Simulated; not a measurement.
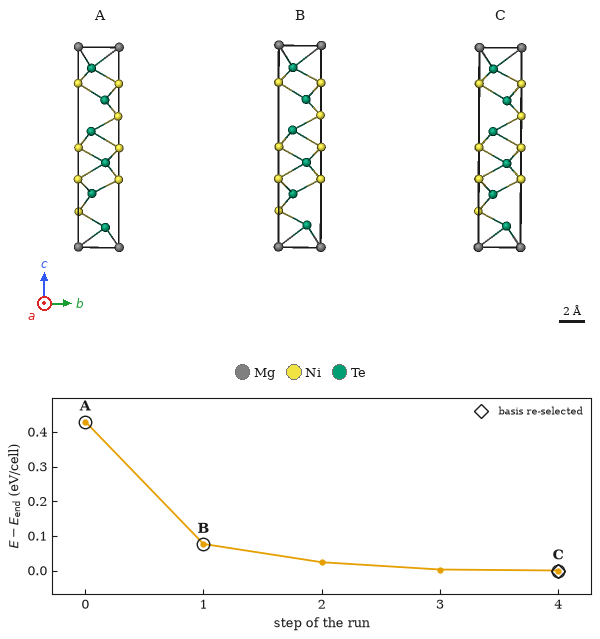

Frames of a relaxation of solid MgNi5Te6 (a generated structure, set up in P1) (coarse preliminary run), marked on the history of the run. Style: ball-and-stick. Shown: the cell of the calculation, along the a axis.

Level of theory: DFT PBE, scalar-relativistic, plane waves, PAW. (plane-wave cutoff 420 eV; k-point mesh 6 × 6 × 2; occupations gaussian; smearing width 0.2 eV; no spin polarisation; cell and atoms relaxed; force threshold 0.025 eV/Å; at most 60 steps)

**What happens along the run?**

Over 3 accepted moves (4 points after the start) the energy falls by 0.430 eV per cell of the calculation. The largest force component goes from 0.83 to 0.0069 eV/Å. Pressure: 5.49 GPa at the start and −0.02 GPa at the end. At 1 point the geometry stayed and the basis and grid were re-selected for the new cell (energy shift of 2.8 meV per cell of the calculation at most each time). A Te atom moves most relative to the cell: 0.15 Å roughly along [3 −1 1]. Largest moves by element: Te 0.15 Å, Ni 0.07 Å, Mg 0.04 Å. The volume changes by +5.3 %, with a 4.018 → 4.075 Å (+1.4 %), b 3.981 → 4.075 Å (+2.3 %), c 16.626 → 16.586 Å (−0.2 %), α 90.5° → 90.0°, β 90.2° → 90.0°, γ 121.7° → 120.1°. Near-neighbour distances that change, for instance: Mg–Te 2.772 → 2.944 Å, Ni–Te 2.500 → 2.666 Å, Ni–Te 2.538 → 2.695 Å, Mg–Te 2.801 → 2.945 Å. Bond angles that change, for instance: Te–Ni–Te 89.5° → 81.9°, Te–Ni–Te 94.4° → 100.2°, Ni–Te–Ni 94.4° → 100.2°. Within 0.06 Å the space group is P1 at the start and P-3m1 at the end; at a tighter tolerance small leftover displacements or strains of the cell lower it. From step 0 to 1: a Te atom moves most (0.20 Å), volume +7.5 %, energy −0.353 eV per cell of the calculation. From step 1 to 4: a Te atom moves most (0.08 Å), volume −2.0 %, energy −76.6 meV per cell of the calculation.

| step | E − E(0), meV/atom | largest force component, eV/Å | pressure, GPa | volume, Å³/atom | note |
| --- | --- | --- | --- | --- | --- |
| 0 | 0.00 | 0.8302 | 5.49 | 18.848 |  |
| 1 | -29.42 | 0.2937 | -1.32 | 20.255 |  |
| 2 | -33.82 | 0.1420 | -0.36 | 19.965 |  |
| 3 | -35.57 | 0.0069 | -0.02 | 19.853 |  |
| 4 | -35.81 | 0.0069 | -0.02 | 19.853 | same geometry, new basis |

Limits of the set-up: an element that often carries a moment was run without spin polarisation.

The PBE cell relaxation behind this (12 atoms in its input) took 4.7 min on 4 threads of Intel Xeon at 2.5 GHz (Skylake/Cascade Lake), with a peak memory of 1.4 GiB. Launch command: `dft run input.yaml --threads 4 --pin off --max-ram 8192MiB --backend cpu --events-out ev --progress --plain --runs-dir out`. The host was shared, and the program was a development build.
